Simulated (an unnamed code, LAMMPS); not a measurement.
The Lowdin charge (valence less population) computed for glassy 66SiO2-15Li2O-9CaO-9BaO (mol %).

Method: Kohn-Sham DFT, PBE, PAW (set soft_2), plane waves (unnamed code). Settings: cutoff 420 eV, 1×1×1 k-mesh, fixed occupations. One k-point samples the zone, so gaps and level spacings can miss the band edges. Spin–orbit coupling is left out, which matters for the levels of the heavy elements.

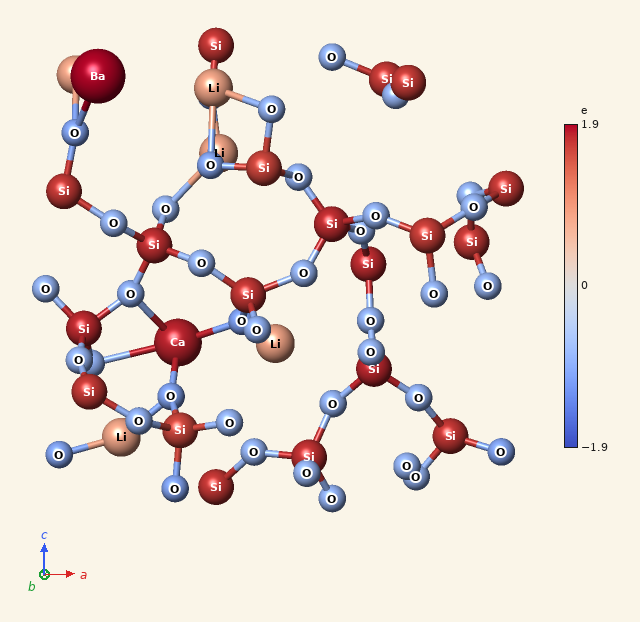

Atoms coloured by Lowdin charge (valence less population). Drawn is a slice 4 Å thick, seen along the normal of the ac plane. Bonds to atoms that aren't drawn are left out.

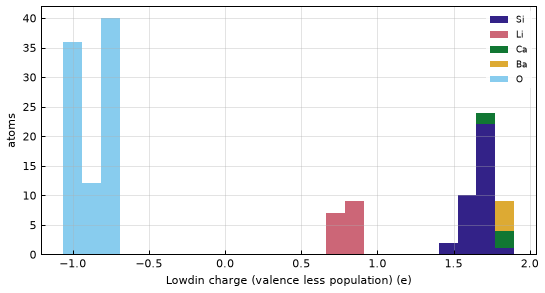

Lowdin charge (valence less population) as a stacked histogram.

**Question.** Describe the result.

Electrons move towards the most electronegative element, O, which turns negative. Of the Lowdin charge (valence less population) by atom, the largest in size is 1.90 e, on Ba60; means by element: Si 1.66, Li 0.79, Ca 1.77, Ba 1.88, O -0.88.

Measured cost of this study's runs, whether or not they are used above (Ba5Li16Ca5Si35O88, 149 atoms), on shared hosts:

| program | run | level | k-mesh | cutoff | hardware | wall time |
| --- | --- | --- | --- | --- | --- | --- |
| unnamed code | dynamics of 83 steps | PBE | 1×1×1 | 420 eV | 4 threads of Arm Neoverse V2 | 24 min |
| unnamed code | SCF and DOS | PBE | 1×1×1 | 420 eV | 4 threads of Arm Neoverse V2 | 49 s |

[Hosts, paths, dates, database ids (printed as entryN), source tags and the programs' standing remarks are cut or masked in the printed files.]
